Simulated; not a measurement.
# One crystal, many levels of theory: MoTe2/MoTe2/MoTe2 (multilayer of trigonal-prismatic sheets), part 2 of 2

Aim: the gap of MoTe2/MoTe2/MoTe2 (multilayer of trigonal-prismatic sheets) at several levels of theory on one structure, with the time that each takes.

Density functionals, hybrids and G0W0, plane waves, PAW. Known limits of the many-body steps: finite bands, screening cutoff and k mesh; no spin-orbit coupling in G0W0; screening cutoff under 40 eV in some runs.

So far. Step 3 (PBEsol+SOC on the 6×6×1 mesh): Over mesh and listed points the gap is 0.547 eV, from k = Γ to k = (0.200, 0.200, 0.000). The least direct gap found is 1.017 eV, at k = (0.333, 0.333, 0.000). PBEsol+SOC against PBEsol: 0.547 − 0.530 = +0.017 eV. Mesh, set of files and cutoff are the same, but the valence top lies at another k point, so this need not be the shift of one pair of states.

**5. G0W0@PBEsol, 9×9×1 mesh, 777 empty bands, screening to 70 eV**

G0W0 replaces the xc potential by a self-energy built once from the orbitals of the start. Levels are corrected in the window of bands that the input names, at points of the mesh.

This step: G0W0 on PBEsol, plane waves, PAW.

The input, input.yaml:

```yaml
crystal:
  lattice:
    - [3.4374752561, 0.0, 0.0]
    - [-1.7187376281, 2.9769408967, 0.0]
    - [0.0, 0.0, 57.1]
  atoms:
    - { symbol: Mo, position: [0.3333333333, 0.6666666667, 0.3832689215] }
    - { symbol: Te, position: [0.6666666667, 0.3333333333, 0.4151172609] }
    - { symbol: Te, position: [0.6666666667, 0.3333333333, 0.3514869181] }
    - { symbol: Mo, position: [0.6666666667, 0.3333333333, 0.5] }
    - { symbol: Te, position: [0.3333333333, 0.6666666667, 0.5317733712] }
    - { symbol: Te, position: [0.3333333333, 0.6666666667, 0.4682266288] }
    - { symbol: Mo, position: [0.3333333333, 0.6666666667, 0.6167310785] }
    - { symbol: Te, position: [0.6666666667, 0.3333333333, 0.6485130819] }
    - { symbol: Te, position: [0.6666666667, 0.3333333333, 0.5848827391] }
  periodic: [true, true, false]
kpoints:
  mp_grid: { grid: [9, 9, 1] }
hamiltonian:
  xc: pbesol
scf:
  occupations: { method: fixed }
  convergence: { dr2_threshold: 1.0e-10 }
gw:
  n_empty_bands: 777
  ecut_chi: 70.0
  qp_bands: [v3, c3]
  qp_kpoints: band_edges
  screening: { model: contour_deformation }
```

Launch:

```bash
$ dft run input.yaml --threads 3 --pin off --max-ram 92160MiB --backend cuda --events-out ev --progress --plain --runs-dir out --devices 1 --max-vram 13GiB
```

Numbers of over 12 decimals in the logs are rounded to 6 here.

The log of the run:

```text
GPUs: using 1 of 1 available (devices: 1).
[...]
GPU FFT provider: cuFFT
GPU libraries: cuBLAS 13.8.2, cuFFT 12.4.0, cuSOLVER 12.3.4
Crystal: 9 atoms, lattice volume = 584.313 Å³
Basis set: ecut = 420 eV, 11351 PW (Γ)
Bands: 83, of which v1, the nominal top of the filled ones, is band 69 counted from 1 (68 counted from 0)
Symmetry: 12 space group operations
[...]
k-points: 12 of 81 (time reversal used)
[...]
9    72     -3.1699   -13.6838    -3.7209   -17.9556  0.7227    -2.6083    -2.6191  root *
[...]
11    69     -4.7826   -18.2280     0.2430   -18.2694  0.7177    -4.4995    -4.4982  root
    11    70     -3.6881   -12.8764    -3.4007   -16.7842  0.7434    -3.1750    -3.1810  root
    11    71     -3.5549   -15.4348    -3.8059   -19.8781  0.7148    -2.9049    -2.9177  root
    11    72     -3.5523   -15.3841    -3.8284   -19.8574  0.7085    -2.8936    -2.9074  root
[key lines of the parts left out:]
SCF converged after 15 iterations
Free energy (F): -56103.854202 eV
Fermi energy:    -4.579284 eV
```

Run time: 4.6 min. Hardware: 1 × NVIDIA H100 80GB HBM3 (shared by 6 runs) with 3 threads of AMD EPYC 7R13 (Zen 3), shared host; peak memory 4.9 GiB.

Numbers from this step:

```yaml
bands_summed: 846
plane_waves_in_the_screening_matrix: 803
g0w0_gap_over_the_corrected_points: 0.9444 eV
k_of_the_valence_top: 0, 0, 0
k_of_the_conduction_bottom: 0.2222, 0.2222, 0
starting_gap_on_the_mesh: 0.6415 eV
z_at_the_valence_top: 0.7343
z_at_the_conduction_bottom: 0.7321
least_direct_g0w0_gap_over_the_corrected_points: 1.317 eV
```

Over 11 of 12 irreducible mesh points the G0W0 gap is 0.944 eV, from k = Γ to k = (0.222, 0.222, 0.000). The PBEsol gap of this run on the mesh is 0.641 eV. The two states that bound the G0W0 gap lie that far apart at the start, so the correction of the gap is 0.944 − 0.641 = +0.303 eV. The program's warnings for this run: eigensolver not converged.

**6. All levels together**

Each gap is the least one over the points named; times are wall times on shared hosts, not benchmarks. A G0W0 time includes the run's own self-consistent start. Runs with listed points see these and the mesh alone, so an edge that moves elsewhere is missed. Rows marked * are further runs, not shown as steps, whose inputs differ from the G0W0 step on the same start in the columns given; solver thresholds can differ too.

| level | mesh | files, cutoff | bands summed, screening | points | gap (eV) | valence top | conduction bottom | least direct gap (eV) | time |
| --- | --- | --- | --- | --- | --- | --- | --- | --- | --- |
| PBEsol | 6×6×1 | soft_2 PAW, 420 eV | - | mesh and path | 0.530 | (0.033, 0.033, 0.000) | (0.200, 0.200, 0.000) | 1.092 | 8.1 s |
| PBEsol+SOC | 6×6×1 | soft_2 PAW, 420 eV | - | mesh and listed points | 0.547 | Γ | (0.200, 0.200, 0.000) | 1.017 | 13 s |
| HSE06 | 6×6×1 | soft_2 PAW, 420 eV | - | mesh and listed points | 0.931 | Γ | (0.200, 0.200, 0.000) | 1.517 | 97 s |
| G0W0@PBEsol* | 9×9×1 | soft_2 PAW, 420 eV | 379, 38 eV | 11 of 12 irreducible mesh points | 0.877 | Γ | (0.222, 0.222, 0.000) | 1.269 | 1.7 min |
| G0W0@PBEsol | 9×9×1 | soft_2 PAW, 420 eV | 846, 70 eV | 11 of 12 irreducible mesh points | 0.944 | Γ | (0.222, 0.222, 0.000) | 1.317 | 4.6 min |

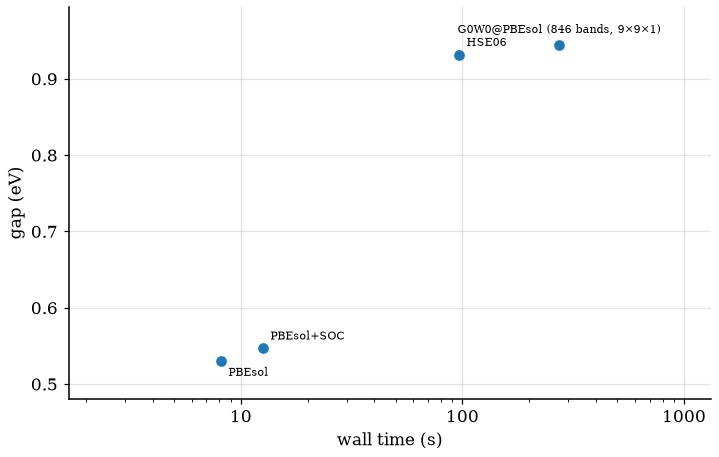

Gap against wall time for the runs shown as steps.

**7. Outcome**

| Quantity | Value |
| --- | --- |
| PBEsol, over mesh and path | 0.530 eV |
| PBEsol+SOC, over mesh and listed points | 0.547 eV |
| HSE06, over mesh and listed points | 0.931 eV |
| G0W0@PBEsol (846 bands, 9×9×1), over 11 of 12 irreducible mesh points | 0.944 eV |
| known limits | finite bands, screening cutoff and k mesh; no spin-orbit coupling in G0W0; screening cutoff under 40 eV in some runs |

In words: The rows run from 0.530 eV (PBEsol) to 0.944 eV (G0W0@PBEsol (846 bands, 9×9×1)). They differ in mesh, bands and screening cutoff of G0W0 and the points over which the gap was sought as well as in level, so only pairs that share these are like for like. G0W0@PBEsol (846 bands, 9×9×1) moves the gap of its own start on the mesh by 0.944 − 0.641 = +0.303 eV, between the same two levels. Over mesh and path, PBEsol puts the valence top at k = (0.033, 0.033, 0.000) and conduction bottom at k = (0.200, 0.200, 0.000), where no G0W0 correction was computed. The G0W0 gap over the whole zone is therefore not known from this run; at its settings it can only be equal to or under the 0.944 eV found, and no correction is carried over from another point. For the start itself the gap is 0.530 eV over mesh and path and 0.641 eV on the mesh of the G0W0 run, in runs that differ in mesh (6×6×1 and 9×9×1). What spin-orbit coupling does to the G0W0 levels was not computed, so no sum with the G0W0 gap is formed. For G0W0@PBEsol: from 379 bands and 38 eV to 846 bands and 70 eV the gap moves by 0.944 − 0.877 = +0.067 eV; bands and screening cutoff rise together, so their parts are not told apart. Two runs can't test a law of convergence, so the limit is not known. For G0W0@PBEsol (846 bands, 9×9×1): the program's warnings for this run: eigensolver not converged. The G0W0 runs are scalar-relativistic. No pair of G0W0 runs that differ in the mesh alone is shown (9×9×1 is a supercell whose nearest images lie 31 Å apart), so the error from the mesh is not known here. G0W0 is shown with one set of atomic data (soft_2 PAW), so the error from the files is not known here. A screening cutoff under 40 eV is crude: G0W0@PBEsol with 379 bands at 38 eV. Failed or unusable runs of this series, left out of the table: G0W0@HSE06 (9×9×1 mesh, soft_2 PAW files, 420 eV, 361 empty bands) reached its time limit after 15 min.

[Paths, hosts, dates, memory and timing lines, banners, echoed tables and standing remarks are left out of the program output.]

[Logs are printed without paths, hosts, clocks, repeated set-up lines and the standing remarks that a program may print on its own settings, such as how far it seeks lower states.]

[Runs of the session that timed out or met a known fault of the program may be left out.]

[Cells called generated may have been cut or substituted from an entry of the Crystallography Open Database or the Materials Project.]

[Hosts, paths, dates, database ids (printed as entryN), source tags and the programs' standing remarks are cut or masked in the printed files.]
